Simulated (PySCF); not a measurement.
Core-level calculation, with input and output: C3H7NSSi

System: C3H7NSSi.
Method: delta-SCF UKS B3LYP, pcX-2 on the ionised atom, pcseg-1 elsewhere, spin-free X2C (PySCF 2.14.0).

Figures and captions count atoms from 1; the log counts them from 0 in places.

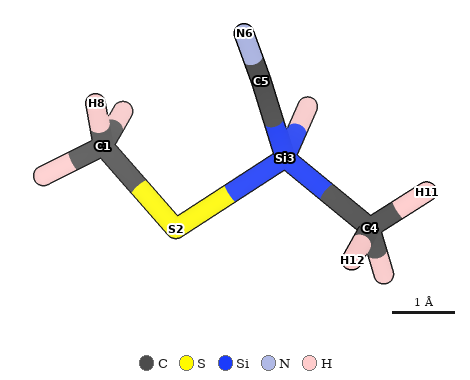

*The structure (stick view, seen at a tilt; atoms are numbered from 1 in the order of the input).*

Bond lengths as drawn: C–H 1.10 Å, C–N 1.16 Å, C–S 1.82 Å, C–Si 1.86 to 1.87 Å, H–Si 1.49 Å and S–Si 2.13 Å.

Input:
```
{"job": {"kind": "xps", "xc": "B3LYP"}, "charge": 0, "multiplicity": 1}
C      2.379504     0.262105    -0.458545
S      0.800659     0.270175    -1.370865
Si    -0.513898    -0.406933     0.160047
C     -2.265817    -0.373797    -0.466465
C     -0.347587     0.764562     1.606600
N     -0.207507     1.503485     2.490225
H      3.149640     0.590712    -1.168586
H      2.349612     0.963693     0.386847
H      2.631189    -0.746882    -0.102778
H     -0.101322    -1.735327     0.697388
H     -2.960690    -0.702455     0.320900
H     -2.541831     0.645103    -0.775490
H     -2.373464    -1.045613    -1.331359
```

The first line tells a small driver script what to run in PySCF; the rest is the geometry in Å.

Hardware: 1 CPU thread, shared host.

Launched with:
```bash
OMP_NUM_THREADS=1 python <driver script> task.json out
```

What the program printed:
```
ground state, core basis on atom 0 (C), 158 functions
  cycle   1  E = -862.53934717  |g| = 4.68e-01
  cycle   2  E = -862.41051843  |g| = 8.75e-01
  cycle   3  E = -862.58768757  |g| = 2.27e-01
  cycle   4  E = -862.59926119  |g| = 3.84e-02
  cycle   5  E = -862.59960467  |g| = 9.49e-03
  cycle   6  E = -862.59963202  |g| = 1.70e-03
  cycle   7  E = -862.59963122  |g| = 6.21e-04
  cycle   8  E = -862.59963128  |g| = 1.66e-04
  E(ground) = -862.59954392 Eh
hole in C 1s of atom 0
  cycle   1  E = -851.31477625  |g| = 1.51e+00
  cycle   2  E = -850.60259725  |g| = 1.85e+00
[... 100 cycles left out ...]
  cycle   3  E = -847.06452989  |g| = 9.50e-01
  cycle   4  E = -847.55882938  |g| = 6.28e-01
  cycle   5  E = -847.68733583  |g| = 2.97e-01
  cycle   6  E = -847.72062767  |g| = 4.79e-02
  cycle   7  E = -847.72203911  |g| = 1.71e-02
  cycle   8  E = -847.72222829  |g| = 7.89e-03
  cycle   9  E = -847.72227113  |g| = 3.17e-03
  cycle  10  E = -847.72228329  |g| = 1.33e-03
  cycle  11  E = -847.72228752  |g| = 8.64e-04
  cycle  12  E = -847.72228861  |g| = 3.41e-04
  E(ion) = -847.72215896 Eh   <S^2> = 0.7795   hole on atom = 1.000   binding energy = 405.173 eV
```

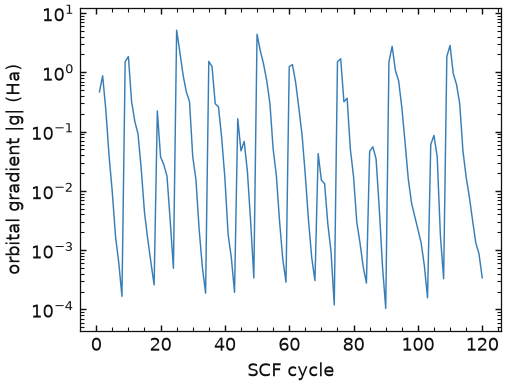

*Convergence of the self-consistent field: orbital gradient |g| against the SCF cycle.*

All cycles printed in the log are drawn one after another.

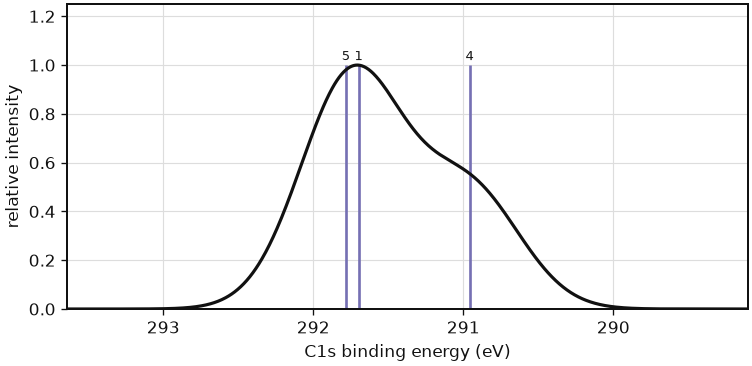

*C1s binding energies by ΔSCF of the atoms computed, labelled by atom number, with a Gaussian envelope of 0.8 eV full width.*

They run from 290.96 eV (atom 4) to 291.78 eV (atom 5).

Results in brief:

| quantity | value |
| --- | --- |
| outcome | converged |
| wall time | 81 s |
| peak memory | 0.75 GiB |

Hardware used: one thread of Arm Neoverse V1. The machine was shared with other jobs.
